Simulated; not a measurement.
# Te$_{2}$Pt (slab): what the fields show

```
CELL_PARAMETERS angstrom
4.13200 0.00000 0.00000
-2.06600 3.57842 0.00000
0.00000 0.00000 32.00000
ATOMIC_POSITIONS crystal
Pt 0.00000 0.00000 0.50000
Te 0.33333 0.66667 0.54402
Te 0.66667 0.33333 0.45598
```

Not relaxed (largest force 0.7 eV/Å).

Method: DFT PBE+D3(BJ), scalar-relativistic, plane waves, PAW.

The density is the valence pseudo-density of a PAW calculation; it isn't the true density close to the nuclei.

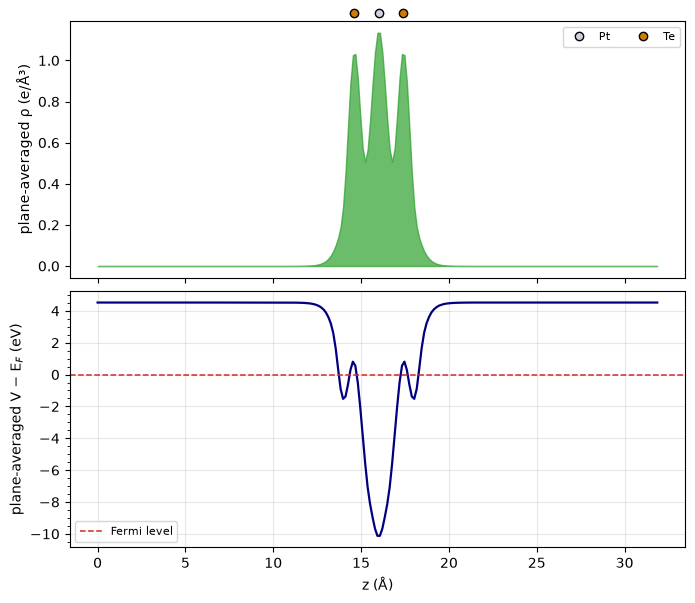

Figure 1. Plane average of the electrostatic potential (local pseudopotential plus Hartree) felt by an electron and of the valence pseudo-density across the slab. Circles mark the heights of the atoms.

> How far above the Fermi level of the calculation is the vacuum level?

4.5 eV. The slab has a gap, so the Fermi level lies inside it and this isn't a work function in the metallic sense.

> How thick is the slab, and how wide the vacuum?

The outermost nuclei are 2.8 Å apart, in 3 atomic planes; the vacuum between periodic images is 29.2 Å wide.

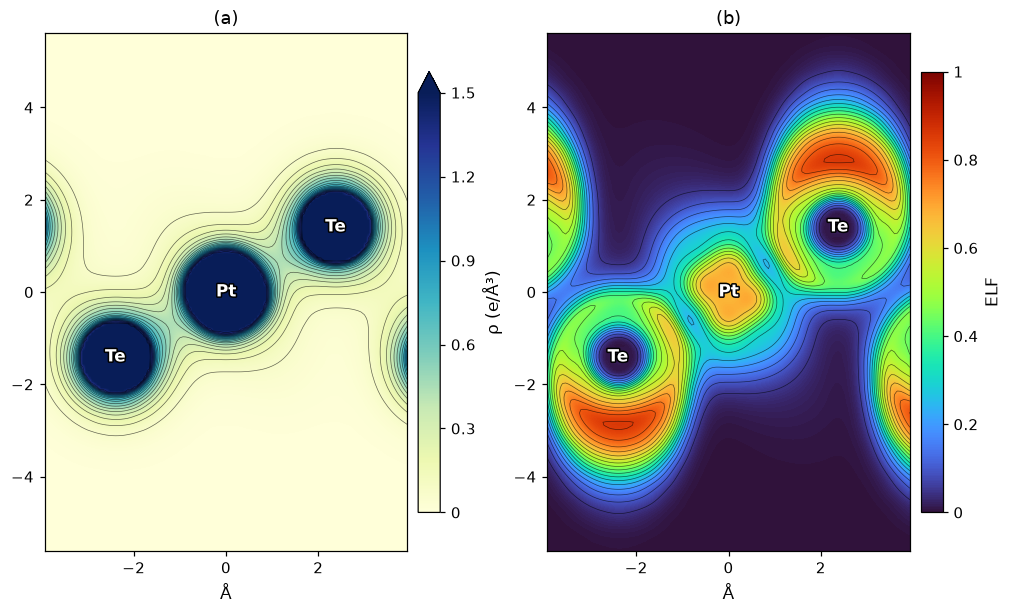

Figure 2. (a) valence electron density; (b) ELF on the (110) plane of the calculation cell, a cut from vacuum to vacuum.

> Read the bonding off the picture.

The plane passes through Pt and Te nuclei.
Te–Pt (2.77 Å): the density is about 0.43 e/Å³ at the midpoint; the ELF peaks at about 0.65 in the valence shell of Te, 1.2 Å from its nucleus, and is about 0.55 at the midpoint.
The density dies away to nearly zero in the vacuum.
The features right at Pt lie inside the PAW spheres, where the map follows smoothed inner orbitals and isn't to be read closely.

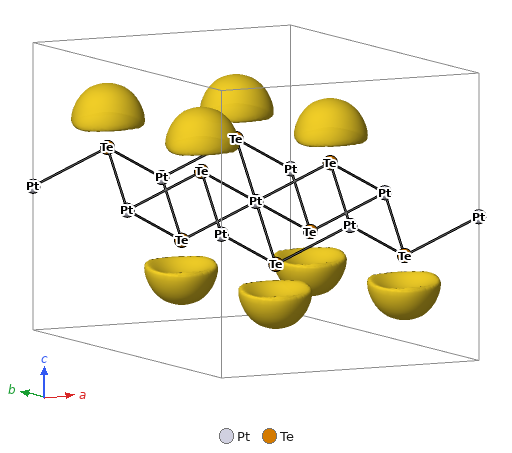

Figure 3. Isosurface of the ELF at 0.7 (yellow), seen at an oblique angle. Core shells and regions of very low density are left out. Sticks mark near contacts.

> Where are the electrons localised?

At this value the surface marks out two lobes on Te, pointing away from the bonds (lone pairs), counted in one cell of 3 atoms. Counts are for one cell; the picture repeats the cell along the surface.

Time and hardware: the PBE+D3(BJ) single point behind this (3 atoms in its input) took 12 s (wall time) on one thread of Arm Neoverse V2, with a peak memory of 0.61 GiB. Launch command: `dft run input.yaml --threads 1 --pin off --max-ram 3072MiB --backend cpu --events-out ev --progress --plain --runs-dir out`. The host was shared, and the program was a development build.
